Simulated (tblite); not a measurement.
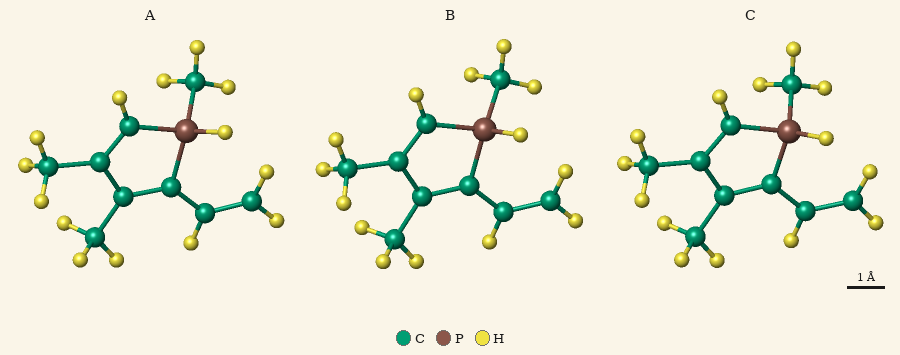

3 geometries from one relaxation of C9H14P (charge +1), in shuffled order. The picture is a ball-and-stick view, seen at a tilt.

Level of theory: tblite 0.8.0, GFN2-xTB geometry optimisation, gas phase. 

Order the frames from highest to lowest energy.

C, A, B. They are steps 0, 21, 80, at +32.9 kJ/mol, +2.28 kJ/mol relative to the last. The energy falls by 32.9 kJ/mol in 80 geometry steps. The atom that moves furthest after the best rigid fit is an H atom (0.41 Å). By element the largest moves are H 0.41 Å, C 0.27 Å, P 0.19 Å. Near-neighbour distances that change, for instance: C–P 1.764 → 1.804 Å, C–P 1.751 → 1.777 Å, H–P 1.402 → 1.379 Å, C–C 1.458 → 1.441 Å. Among the angles between lasting bonds that change: C–P–H 122.0° → 108.6°, C–P–C 105.3° → 115.9°, C–P–C 103.8° → 114.0°.
